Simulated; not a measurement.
A series of calculations on BH3Cl2

## 1. Relaxation

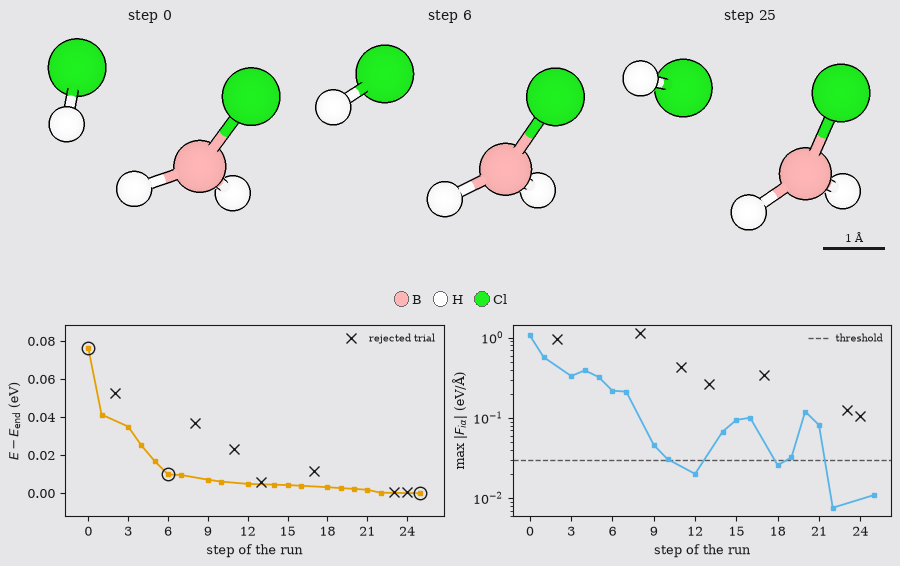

Frames of a relaxation of BH₃Cl₂, marked on the history of the run. The picture is a ball-and-stick view, seen at a tilt.

The run was meant to prepare an end point of a later path (reaction) calculation, from a guessed geometry; whether the relaxed structure still is that end point isn't judged here.

These are results of RKS B3LYP-D4/def2-SVP, not measurements. Settings: no spin polarisation; force threshold 0.03 eV/Å; at most 50 steps.

> Describe the path.

After 18 accepted moves (25 points after the start) the energy has fallen by 0.076 eV. The largest force component goes from 1.1 to 0.011 eV/Å. The line search rejected the trial steps at points 2, 8, 11, 13, 17, 23, 24 of the run, counted from 0. The forces were under the threshold at step 12 (counted from 0), but the run went on from there. The largest move after the best rigid fit is that of an H atom, 0.87 Å. Largest moves by element: H 0.87 Å, Cl 0.36 Å, B 0.15 Å. Among the contacts that change: Cl–H 1.335 → 1.291 Å, B–Cl 1.744 → 1.756 Å. From step 0 to 6: an H atom moves most (0.63 Å), energy −0.066 eV. From step 6 to 25: an H atom moves most (0.48 Å), energy −0.010 eV.

## 2. Relaxation

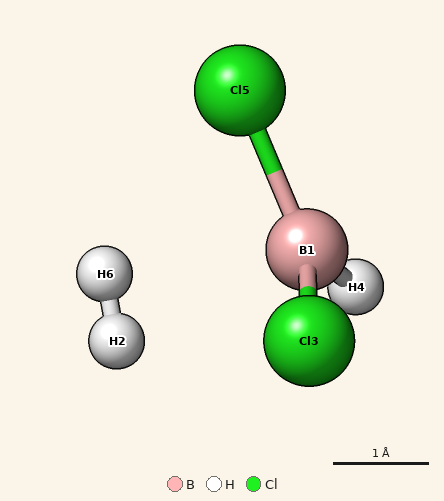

This is the input geometry for a relaxation of BH3Cl2. A ball-and-stick model, seen at a tilt.

The run was meant to prepare an end point of a later path (reaction) calculation, from a guessed geometry; whether the relaxed structure still is that end point isn't judged here.

These are results of an electronic-structure code, RKS B3LYP-D4/def2-SVP, not measurements.

Input
```yaml
crystal:
  periodic: [false, false, false]
  atoms:
    - { symbol: B, position_ang: [0.151504, 0.568778, -0.365146] }
    - { symbol: H, position_ang: [0.094582, -0.253108, 1.88597] }
    - { symbol: Cl, position_ang: [1.584394, -0.298652, -0.838954] }
    - { symbol: H, position_ang: [-0.93045, 0.0722, -0.461587] }
    - { symbol: Cl, position_ang: [0.274021, 2.302925, 0.171448] }
    - { symbol: H, position_ang: [0.06395, 0.459558, 1.962968] }
basis:
  gaussian: { orbitals: def2-SVP }
hamiltonian:
  xc: b3lyp
  dispersion: d4
relax:
  f_tol: 0.03
  max_steps: 50
output:
  orbitals: {}
```

Launched with:
```bash
dft run input.yaml --threads 1 --pin off --max-ram 2048MiB --backend cpu --events-out ev --progress --plain --runs-dir out
```

### Predict the outcome.

The atom that moves furthest after the best rigid fit is H6 (0.54 Å). Largest moves by element: H 0.54 Å, Cl 0.35 Å, B 0.29 Å. Some distances before and after: B1–Cl5 1.819 → 1.748 Å, H2–H6 0.717 → 0.760 Å, B1–Cl3 1.741 → 1.747 Å. Over 8 geometry steps the energy falls by 4.94 kcal/mol. The largest force component goes from 1.8 to 0.0044 eV/Å. The run took 20 s on 1 thread of Arm Neoverse V1 (shared host), peak memory 0.12 GiB.

Final geometry:

```xyz
6

B     0.1450    0.6955   -0.6275
H     0.2080   -0.4344    2.3596
Cl    1.5715   -0.2646   -0.9354
H    -0.9384    0.1987   -0.7364
Cl    0.2825    2.3765   -0.1695
H    -0.0306    0.2800    2.4640
```

The end point in the same view:

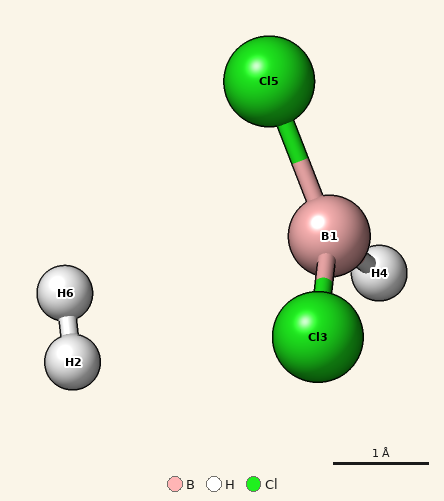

Limits of the set-up: the start holds two separate molecules, 2.3 Å apart at their closest, whose relative position is a soft coordinate.

## 3. Path

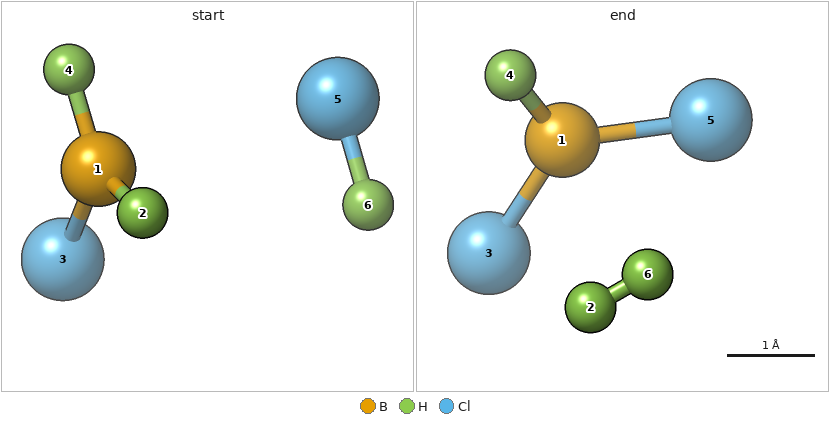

The two relaxed end points of a path for BH3Cl2, made up at the start of BH2Cl and HCl. Style: ball-and-stick. Shown at a tilt.

All numbers below come from RKS B3LYP-D4/def2-SVP.

Run with 5 movable images; climbing image; force threshold 0.05 eV/Å; iteration limit 60.

Start:
```xyz
6

B    -0.0199   -0.3298   -0.1243
H    -0.1751   -0.7494    0.9897
Cl    1.6043   -0.3561   -0.7917
H    -0.9242    0.0029   -0.8384
Cl   -0.0575    2.3665    1.1375
H     0.8103    1.9176    1.9819
```

End:
```xyz
6

B     0.0447    0.6573   -0.6241
H     0.4304   -0.3662    2.3771
Cl    1.4929   -0.2318   -1.0286
H    -1.0133    0.0977   -0.6230
Cl    0.1228    2.3578   -0.2282
H     0.1605    0.3369    2.4815
```

Q: What barrier does the band find between them, and by what path?

A: The energy climbs by 15.5 kcal/mol to image 3 and then falls by 32.1 kcal/mol, so the end point sits at −16.6 kcal/mol. Breaking: B1–H2 (1.20 → 1.30 at the top → 3.19 Å), Cl5–H6 (1.29 → 1.54 at the top → 3.38 Å). Forming: B1–Cl5 (2.98 → 2.14 at the top → 1.75 Å), H2–H6 (3.01 → 1.08 at the top → 0.76 Å). The band converged in 20 iterations. The largest component of the band force went from 3.9 to 0.041 eV/Å. The climbing image converged on the top of the path. Its vibrational analysis gives one imaginary mode (860i cm⁻¹), as a transition state must have.

Energies of the converged images:

```tsv
image	path (Å)	E (kcal/mol)
0	0.00	0.0
1	0.73	0.3
2	1.46	2.7
3	2.19	15.5
4	2.93	-4.7
5	3.67	-15.1
6	4.42	-16.6
```

The geometry at the top of the path:

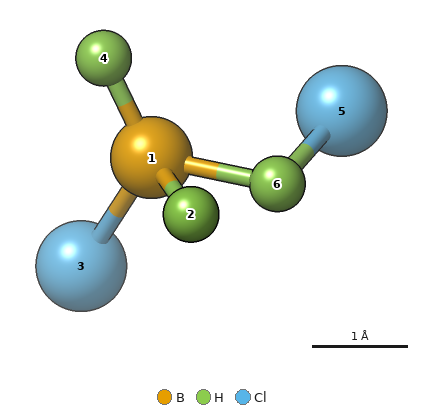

Limits of the set-up: the start holds two separate molecules, 3.0 Å apart at their closest, whose relative position is a soft coordinate.

The run took 3.3 min on 1 thread of Arm Neoverse V1 (shared host), peak memory 0.12 GiB.
